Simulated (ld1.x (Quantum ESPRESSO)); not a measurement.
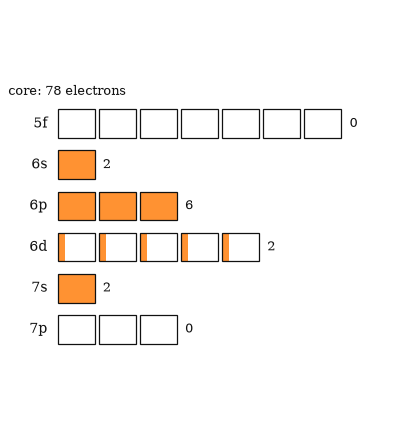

**Figure 1.** The valence shells of the reference configuration: a box for each of the 2l + 1 orbitals, shaded by the share of the shell that is filled, with the electron count at the right. The shells are those of the unaltered input.

**Th: pseudopotential generation**

System: thorium (Th, Z = 90), core [Xe] 4f14 5d10, reference valence 5f0 6s2 6p6 6d2 7s2 7p0, valence charge 12. (This line and the method describe the unaltered input from which the odd one was made.)
Method: TM potential, PBE, scalar-relativistic, made with ld1.x (Quantum ESPRESSO) 7.5.

Input:
```
 &input
   title='Th', zed=90., rel=1, dft='PBE', iswitch=3, beta=1.5,
   config='[Rn] 5f0 6d2 7s2 7p0',
   nld=4, rlderiv=3.50, eminld=-5.0, emaxld=5.0, deld=0.02
 /
 &inputp
   pseudotype=2, tm=.true., lloc=2,
   nlcc=.false.,
   file_pseudopw='Th.UPF', file_wfcaegen='ae.wfc', file_wfcncgen='nc.wfc', file_beta='beta', file_chi='chi'
 /
4
6S  1  0   2.00   0.00  1.60  1.60  0.0
6P  2  1   6.00   0.00  3.20  3.20  0.0
5F  4  3   0.00   0.00  1.95  1.95  0.0
6D  3  2   2.00   0.00  2.50  2.50  0.0
 &test
   configts(1)='5f0 6s2 6p6 6d2 7s2 7p0'
 /
```

Launched with:
```bash
ld1.x < Th.in > Th.out
```

The program's output:
```
     Program LD1 v.7.5
     --------------------------- All-electron run ----------------------------

     Th
     scalar relativistic calculation

     atomic number is 90.00
     dft =PBE   lsd =0 sic =0 latt =0  beta=1.50 tr2=1.0E-14
     Exchange-correlation= PBE
                           (   1   4   3   4   0   0   0)
     mesh =1289 r(mesh) =  99.50325 a.u. xmin = -7.00 dx = 0.01250
     1 Ry =  13.60569312 eV, c = 137.03599908

     n l     nl                  e(Ry)          e(Ha)          e(eV)
     1 0     1S 1( 2.00)     -8089.5431     -4044.7715   -110063.8403
     2 0     2S 1( 2.00)     -1500.0551      -750.0275    -20409.2891
     2 1     2P 1( 6.00)     -1254.6239      -627.3120    -17070.0280
     3 0     3S 1( 2.00)      -375.9619      -187.9809     -5115.2219
     3 1     3P 1( 6.00)      -307.4729      -153.7365     -4183.3821
     4 0     4S 1( 2.00)       -94.5304       -47.2652     -1286.1518
     4 1     4P 1( 6.00)       -72.1496       -36.0748      -981.6452
     3 2     3D 1(10.00)      -246.2264      -123.1132     -3350.0809
     5 0     5S 1( 2.00)       -20.8196       -10.4098      -283.2655
     5 1     5P 1( 6.00)       -14.0063        -7.0031      -190.5651
     4 2     4D 1(10.00)       -48.9976       -24.4988      -666.6457
     6 0     6S 1( 2.00)        -3.3726        -1.6863       -45.8869
     5 2     5D 1(10.00)        -6.6807        -3.3403       -90.8955
     4 3     4F 1(14.00)       -24.2109       -12.1054      -329.4061
     6 1     6P 1( 6.00)        -1.7146        -0.8573       -23.3285
     5 3     5F 1( 0.00)        -0.2796        -0.1398        -3.8045
     6 2     6D 1( 2.00)        -0.2267        -0.1133        -3.0843
     7 0     7S 1( 2.00)        -0.3244        -0.1622        -4.4131
     7 1     7P 1( 0.00)        -0.0917        -0.0459        -1.2482

     final scf error:  1.1E-15 reached in  27 iterations

     Etot =  -52895.233352 Ry,  -26447.616676 Ha, -719676.312658 eV

     Ekin =   61732.312655 Ry,   30866.156327 Ha,  839910.901751 eV
     Encl = -133468.827395 Ry,  -66734.413697 Ha,-1815935.907016 eV
     Eh   =   19748.167878 Ry,    9874.083939 Ha,  268687.511894 eV
     Exc  =    -906.886490 Ry,    -453.443245 Ha,  -12338.819287 eV

     normalization and overlap integrals

     s(1S/1S) =  1.000000  <r> =   0.0141  <r2> =    0.0003  r(max) =   0.0084
     s(2S/2S) =  1.000000  <r> =   0.0592  <r2> =    0.0042  r(max) =   0.0498
     s(2P/2P) =  1.000000  <r> =   0.0549  <r2> =    0.0037  r(max) =   0.0423
     s(3S/3S) =  1.000000  <r> =   0.1527  <r2> =    0.0267  r(max) =   0.1405
     s(3P/3P) =  1.000000  <r> =   0.1565  <r2> =    0.0284  r(max) =   0.1441
     s(4S/4S) =  1.000000  <r> =   0.3316  <r2> =    0.1240  r(max) =   0.3167
     s(4P/4P) =  1.000000  <r> =   0.3565  <r2> =    0.1442  r(max) =   0.3371
     s(3D/3D) =  1.000000  <r> =   0.1422  <r2> =    0.0236  r(max) =   0.1165
     s(5S/5S) =  1.000000  <r> =   0.6972  <r2> =    0.5430  r(max) =   0.6621
     s(5P/5P) =  1.000000  <r> =   0.7848  <r2> =    0.6909  r(max) =   0.7318
     s(4D/4D) =  1.000000  <r> =   0.3707  <r2> =    0.1581  r(max) =   0.3371
     s(6S/6S) =  1.000000  <r> =   1.5341  <r2> =    2.6264  r(max) =   1.4193
     s(5D/5D) =  1.000000  <r> =   0.9287  <r2> =    0.9792  r(max) =   0.8292
     s(4F/4F) =  1.000000  <r> =   0.3702  <r2> =    0.1610  r(max) =   0.2975
     s(6P/6P) =  1.000000  <r> =   1.8774  <r2> =    3.9618  r(max) =   1.6698
     s(5F/5F) =  1.000000  <r> =   1.6009  <r2> =    3.2182  r(max) =   1.1476
     s(6D/6D) =  1.000000  <r> =   3.1485  <r2> =   11.7241  r(max) =   2.4295
     s(7S/7S) =  1.000000  <r> =   4.0641  <r2> =   18.6376  r(max) =   3.5349
     s(7P/7P) =  1.000000  <r> =   5.9758  <r2> =   40.9644  r(max) =   4.8924

     ------------------------ End of All-electron run ------------------------

     --------------------- Generating NC pseudopotential ---------------------

      Generating local pot.: lloc=2, matching radius rcloc =   2.5000

      Wfc   6S  rcut= 1.608  Using Troullier-Martins method

      Wfc   6P  rcut= 3.239  Using Troullier-Martins method

      Wfc   5F  rcut= 1.964  Using Troullier-Martins method

     ------------------- End of pseudopotential generation -------------------

     --------------------------- All-electron run ----------------------------

     Th
     scalar relativistic calculation

     atomic number is 90.00
     dft =PBE   lsd =0 sic =0 latt =0  beta=1.50 tr2=1.0E-14
     Exchange-correlation= PBE
                           (   1   4   3   4   0   0   0)
     mesh =1289 r(mesh) =  99.50325 a.u. xmin = -7.00 dx = 0.01250
     1 Ry =  13.60569312 eV, c = 137.03599908

     n l     nl                  e(Ry)          e(Ha)          e(eV)
     1 0     1S 1( 2.00)     -8089.5431     -4044.7715   -110063.8403
     2 0     2S 1( 2.00)     -1500.0551      -750.0275    -20409.2891
     2 1     2P 1( 6.00)     -1254.6239      -627.3120    -17070.0280
     3 0     3S 1( 2.00)      -375.9619      -187.9809     -5115.2219
     3 1     3P 1( 6.00)      -307.4729      -153.7365     -4183.3821
     4 0     4S 1( 2.00)       -94.5304       -47.2652     -1286.1518
     4 1     4P 1( 6.00)       -72.1496       -36.0748      -981.6452
     3 2     3D 1(10.00)      -246.2264      -123.1132     -3350.0809
     5 0     5S 1( 2.00)       -20.8196       -10.4098      -283.2655
     5 1     5P 1( 6.00)       -14.0063        -7.0031      -190.5651
     4 2     4D 1(10.00)       -48.9976       -24.4988      -666.6457
     6 0     6S 1( 2.00)        -3.3726        -1.6863       -45.8869
     5 2     5D 1(10.00)        -6.6807        -3.3403       -90.8955
     4 3     4F 1(14.00)       -24.2109       -12.1054      -329.4061
     6 1     6P 1( 6.00)        -1.7146        -0.8573       -23.3285
     5 3     5F 1( 0.00)        -0.2796        -0.1398        -3.8045
     6 2     6D 1( 2.00)        -0.2267        -0.1133        -3.0843
     7 0     7S 1( 2.00)        -0.3244        -0.1622        -4.4131
     7 1     7P 1( 0.00)        -0.0917        -0.0459        -1.2482

     final scf error:  1.1E-15 reached in  27 iterations

     Etot =  -52895.233352 Ry,  -26447.616676 Ha, -719676.312658 eV

     Ekin =   61732.312655 Ry,   30866.156327 Ha,  839910.901751 eV
     Encl = -133468.827395 Ry,  -66734.413697 Ha,-1815935.907016 eV
     Eh   =   19748.167878 Ry,    9874.083939 Ha,  268687.511894 eV
     Exc  =    -906.886490 Ry,    -453.443245 Ha,  -12338.819287 eV

     normalization and overlap integrals

     s(1S/1S) =  1.000000  <r> =   0.0141  <r2> =    0.0003  r(max) =   0.0084
     s(2S/2S) =  1.000000  <r> =   0.0592  <r2> =    0.0042  r(max) =   0.0498
     s(2P/2P) =  1.000000  <r> =   0.0549  <r2> =    0.0037  r(max) =   0.0423
     s(3S/3S) =  1.000000  <r> =   0.1527  <r2> =    0.0267  r(max) =   0.1405
     s(3P/3P) =  1.000000  <r> =   0.1565  <r2> =    0.0284  r(max) =   0.1441
     s(4S/4S) =  1.000000  <r> =   0.3316  <r2> =    0.1240  r(max) =   0.3167
     s(4P/4P) =  1.000000  <r> =   0.3565  <r2> =    0.1442  r(max) =   0.3371
     s(3D/3D) =  1.000000  <r> =   0.1422  <r2> =    0.0236  r(max) =   0.1165
     s(5S/5S) =  1.000000  <r> =   0.6972  <r2> =    0.5430  r(max) =   0.6621
     s(5P/5P) =  1.000000  <r> =   0.7848  <r2> =    0.6909  r(max) =   0.7318
     s(4D/4D) =  1.000000  <r> =   0.3707  <r2> =    0.1581  r(max) =   0.3371
     s(6S/6S) =  1.000000  <r> =   1.5341  <r2> =    2.6264  r(max) =   1.4193
     s(5D/5D) =  1.000000  <r> =   0.9287  <r2> =    0.9792  r(max) =   0.8292
     s(4F/4F) =  1.000000  <r> =   0.3702  <r2> =    0.1610  r(max) =   0.2975
     s(6P/6P) =  1.000000  <r> =   1.8774  <r2> =    3.9618  r(max) =   1.6698
     s(5F/5F) =  1.000000  <r> =   1.6009  <r2> =    3.2182  r(max) =   1.1476
     s(6D/6D) =  1.000000  <r> =   3.1485  <r2> =   11.7241  r(max) =   2.4295
     s(7S/7S) =  1.000000  <r> =   4.0641  <r2> =   18.6376  r(max) =   3.5349
     s(7P/7P) =  1.000000  <r> =   5.9758  <r2> =   40.9644  r(max) =   4.8924

     ------------------------ End of All-electron run ------------------------

     Computing logarithmic derivative in   3.51296

       Warning: n=2, l=1 expected 0 nodes, found 1
       Setting wfc to zero for this iteration
       (This warning will only be printed once per wavefunction)

       Warning: n=1, l=0 expected 0 nodes, found 1
       Setting wfc to zero for this iteration
       (This warning will only be printed once per wavefunction)

     Computing logarithmic derivative in   3.51296
     Computing the partial wave expansion
     R is outside the sphere for l=    0 j= 0.00
     R is outside the sphere for l=    1 j= 0.00
       no projector for channel:   2
     R is outside the sphere for l=    3 j= 0.00

     ---------------------- Testing the pseudopotential ----------------------

     Th
     scalar relativistic calculation

     atomic number is 90.00   valence charge is 12.00
     dft =PBE   lsd =0 sic =0 latt =0  beta=1.50 tr2=1.0E-14
     mesh =1289 r(mesh) =  99.50325 xmin = -7.00 dx = 0.01250

     n l     nl             e AE (Ry)        e PS (Ry)    De AE-PS (Ry)
     4 3     5F   1( 0.00)       -0.27963       -0.27963       -0.00000
     1 0     6S   1( 2.00)       -3.37263       -3.37266        0.00003
     2 1     6P   1( 6.00)       -1.71462       -1.71462       -0.00000
     3 2     6D   1( 2.00)       -0.22669       -0.22669       -0.00000
     2 0     7S   1( 2.00)       -0.32436       -0.34648        0.02212  !
     3 1     7P   1( 0.00)       -0.09174       -0.09609        0.00435

     eps = 4.5E-15  iter = 16

     Etot =  -52895.233352 Ry,  -26447.616676 Ha, -719676.312658 eV
     Etotps =   -72.644668 Ry,     -36.322334 Ha,    -988.381066 eV

     Ekin =      16.414747 Ry,       8.207373 Ha,     223.334007 eV
     Encl =    -130.435522 Ry,     -65.217761 Ha,   -1774.665684 eV
     Ehrt =      57.091270 Ry,      28.545635 Ha,     776.766299 eV
     Ecxc =      -8.797273 Ry,      -4.398637 Ha,    -119.693000 eV
     Epseu=      -6.917890 Ry,      -3.458945 Ha,     -94.122688 eV

     ---------------------- End of pseudopotential test ----------------------
```

What the run reported:

- outcome: generated; the pseudo-atom misses its reference levels by up to 0.30 eV (7s, which has no pseudo-wave of its own); ld1.x warns of wrong node counts
- reference test: the pseudo-atom misses its own reference levels by up to 0.30 eV
- hardware: 1 CPU thread, shared host
- wall time: 0.95 s

What is odd here:

One thing in this input was made odd on purpose: mixing beta=1.5. The program ran to the end. The all-electron atom is untouched: its total energy equals that from the unaltered input (−52895.2334 Ry). The pseudo-atom's energy and levels in the reference configuration are also those from the unaltered input, so the oddity leaves no trace there. The pseudo-atom misses the all-electron 7s level by 0.022 Ry, much as with the unaltered input. No test for ghost states or cutoffs was run on this potential, so its soundness isn't shown. ld1.x warns that it found 1 node in place of 0 for 6p and 1 node in place of 0 for 6s. It picks states by counting nodes, so it can end on another state than the one meant. In the reference test the levels of these shells still match within 0.00003 Ry.
